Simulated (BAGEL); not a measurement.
# UHF/def2-SVPD (density fitting with qzvpp-jkfit) run of CH2NSi (SMILES N#C[SiH2])

What is the vertical doublet–quartet gap of CH2NSi at UHF/def2-SVPD (density fitting with qzvpp-jkfit)? 

The results are computed with BAGEL 1.2.2.

4 further runs of the same task are left out: 2 that didn't finish, 2 set aside as unsound or not needed.

## 1. The system as given

CH2NSi has 5 atoms, charge 0, and is taken as a doublet. SMILES: `N#C[SiH2]`. Geometry: relaxed at PBE0-D4/def2-TZVP.

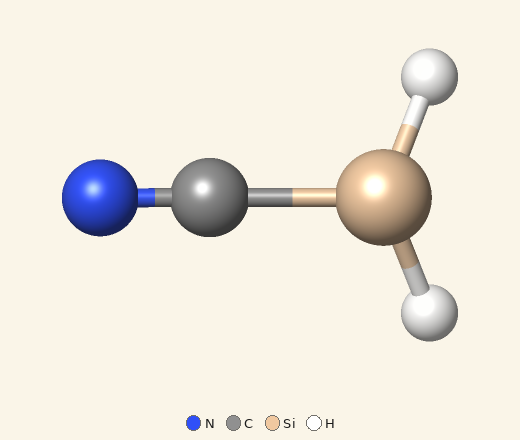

Viewed from a chosen angle; nitrogen blue, carbon grey, silicon light orange, hydrogen white.

## 2. The energy at UHF/def2-SVPD (density fitting with qzvpp-jkfit)

job.json reads:

```json
{ "bagel": [

{
  "title": "molecule",
  "basis": "def2-svpd.json",
  "df_basis": "qzvpp-jkfit",
  "angstrom": true,
  "geometry": [
    { "atom": "N", "xyz": [    1.041800,   -1.219200,    1.572300 ] },
    { "atom": "C", "xyz": [    0.565900,   -0.625200,    0.703900 ] },
    { "atom": "Si", "xyz": [   -0.092000,    0.267800,   -0.751900 ] },
    { "atom": "H", "xyz": [   -1.455400,   -0.223000,   -1.053700 ] },
    { "atom": "H", "xyz": [   -0.010400,    1.726000,   -0.511800 ] }
  ]
},
{
  "title": "uhf",
  "nopen": 1
},
{
  "title": "print",
  "file": "orbitals.molden",
  "orbitals": true
}

]}
```

The basis set def2-SVPD is read from a file made from the Basis Set Exchange's data (not shown).

Command:

```
$ BAGEL_NUM_THREADS=1 BAGEL job.json > job.out
```

The log of the run:

```text
* using 1 threads per process

  ===============================================================
  ===============================================================

  *** Geometry ***

  { "atom" : "N", "xyz" : [      1.968717,     -2.303954,      2.971216 ] },
  { "atom" : "C", "xyz" : [      1.069396,     -1.181457,      1.330178 ] },
  { "atom" : "Si", "xyz" : [     -0.173855,      0.506069,     -1.420885 ] },
  { "atom" : "H", "xyz" : [     -2.750307,     -0.421409,     -1.991204 ] },
  { "atom" : "H", "xyz" : [     -0.019653,      3.261667,     -0.967162 ] },

  Number of auxiliary basis functions:      316

  Since a DF basis is specified, we compute 2- and 3-index integrals:
    o Being stored without compression. Storage requirement is 0.016 GB

  Number of basis functions:       80
  Number of electrons      :       29

    * METHOD: MOLECULE                             0.09

  *** Open-shell HF ***

  === Nuclear Repulsion ===
    75.4582738500

      * DIIS with orbital gradients will be used.

  === UHF iteration (def2-svpd.json) ===
      0       -382.00618876          0.04013706           0.04
      1       -382.09394922          0.03703020           0.04
      2       -382.11645456          0.03311902           0.04
      3       -382.20704452          0.00271686           0.04
      4       -382.20866584          0.00110617           0.04
      5       -382.20912056          0.00034027           0.04
      6       -382.20925661          0.00011905           0.04
      7       -382.20932878          0.00007117           0.04
      8       -382.20939538          0.00005736           0.04
      9       -382.20950998          0.00004353           0.04
     10       -382.20959841          0.00003567           0.04
     11       -382.20967286          0.00002668           0.04
     12       -382.20976915          0.00001513           0.04
     13       -382.20979910          0.00000711           0.04
     14       -382.20980793          0.00000559           0.04
     15       -382.20981829          0.00000424           0.04
     16       -382.20982714          0.00000329           0.04
     17       -382.20983270          0.00000262           0.04
     18       -382.20983606          0.00000161           0.04
     19       -382.20983636          0.00000105           0.04
     20       -382.20983634          0.00000085           0.04
     21       -382.20983635          0.00000065           0.05
     22       -382.20983638          0.00000030           0.04
     23       -382.20983638          0.00000020           0.04
     24       -382.20983638          0.00000014           0.04
     25       -382.20983638          0.00000011           0.04
     26       -382.20983638          0.00000007           0.04
     27       -382.20983638          0.00000005           0.04
     28       -382.20983638          0.00000003           0.04
     29       -382.20983638          0.00000002           0.04
     30       -382.20983638          0.00000001           0.04
     31       -382.20983638          0.00000001           0.04
    * SCF iteration converged.

    * S^2 (UHF) is 0.8217

    * Permanent dipole moment:
           (    0.564206,    -0.717873,     1.076592) a.u.

    * METHOD: UHF                                  1.45

    * METHOD: PRINT                                0.02

  ===============================================================
```

It took 1.7 s on 1 thread of Arm Neoverse V1, shared host.

## 3. The quartet at the same level

input.json reads:

```json
{ "bagel": [

{
  "title": "molecule",
  "basis": "def2-svpd.json",
  "df_basis": "qzvpp-jkfit",
  "angstrom": true,
  "geometry": [
    { "atom": "N", "xyz": [    1.041800,   -1.219200,    1.572300 ] },
    { "atom": "C", "xyz": [    0.565900,   -0.625200,    0.703900 ] },
    { "atom": "Si", "xyz": [   -0.092000,    0.267800,   -0.751900 ] },
    { "atom": "H", "xyz": [   -1.455400,   -0.223000,   -1.053700 ] },
    { "atom": "H", "xyz": [   -0.010400,    1.726000,   -0.511800 ] }
  ]
},
{ "title": "uhf", "nopen": 3 },
{ "title": "print", "file": "orbitals.molden", "orbitals": true }

]}
```

The basis set def2-SVPD is read from a file made from the Basis Set Exchange's data (not shown).

Command:

```
$ BAGEL_NUM_THREADS=1 BAGEL input.json > input.out
```

The log of the run:

```text
* using 1 threads per process

  ===============================================================
  ===============================================================

  *** Geometry ***

  { "atom" : "N", "xyz" : [      1.968717,     -2.303954,      2.971216 ] },
  { "atom" : "C", "xyz" : [      1.069396,     -1.181457,      1.330178 ] },
  { "atom" : "Si", "xyz" : [     -0.173855,      0.506069,     -1.420885 ] },
  { "atom" : "H", "xyz" : [     -2.750307,     -0.421409,     -1.991204 ] },
  { "atom" : "H", "xyz" : [     -0.019653,      3.261667,     -0.967162 ] },

  Number of auxiliary basis functions:      316

  Since a DF basis is specified, we compute 2- and 3-index integrals:
    o Being stored without compression. Storage requirement is 0.016 GB

  Number of basis functions:       80
  Number of electrons      :       29

    * METHOD: MOLECULE                             0.09

  *** Open-shell HF ***

  === Nuclear Repulsion ===
    75.4582738500

      * DIIS with orbital gradients will be used.

  === UHF iteration (def2-svpd.json) ===
      0       -381.50634731          0.04989159           0.04
      1       -381.16649321          0.08466389           0.04
      2       -380.48697365          0.09489284           0.04
      3       -381.91650179          0.02296136           0.04
      4       -382.00698384          0.00665453           0.04
      5       -382.02095884          0.00260458           0.04
      6       -382.02472237          0.00107786           0.04
      7       -382.02535002          0.00044278           0.04
      8       -382.02560828          0.00012773           0.04
      9       -382.02566790          0.00006246           0.04
     10       -382.02569791          0.00003761           0.04
     11       -382.02571925          0.00002741           0.04
     12       -382.02573564          0.00002066           0.05
     13       -382.02574912          0.00001083           0.04
     14       -382.02575064          0.00000355           0.04
     15       -382.02575065          0.00000141           0.04
[... 16 lines of this table left out ...]
     32       -382.02575066          0.00000002           0.04
     33       -382.02575066          0.00000002           0.05
     34       -382.02575066          0.00000002           0.04
     35       -382.02575066          0.00000002           0.04
     36       -382.02575066          0.00000001           0.04
     37       -382.02575066          0.00000001           0.04
     38       -382.02575066          0.00000001           0.04
     39       -382.02575066          0.00000001           0.04
    * SCF iteration converged.

    * S^2 (UHF) is 3.7872

    * Permanent dipole moment:
           (    0.368311,    -0.469877,     0.707756) a.u.

    * METHOD: UHF                                  1.87

    * METHOD: PRINT                                0.02

  ===============================================================
```

Wall time 2.1 s (1 thread of Arm Neoverse V1, shared host).

## 4. Summary of results

Level: UHF/def2-SVPD (density fitting with qzvpp-jkfit).

| quantity | value |
| --- | --- |
| doublet: total energy | -382.20984 Eh |
| doublet: dipole moment | 3.59 D |
| doublet: ⟨S²⟩ | 0.822 |
| quartet: total energy | -382.02575 Eh |
| quartet: dipole moment | 2.35 D |
| quartet: ⟨S²⟩ | 3.787 |
| vertical energy of the quartet above the doublet | 5.009 eV |

What this shows: At this shape the quartet lies 5.01 eV (483 kJ/mol) above the doublet.
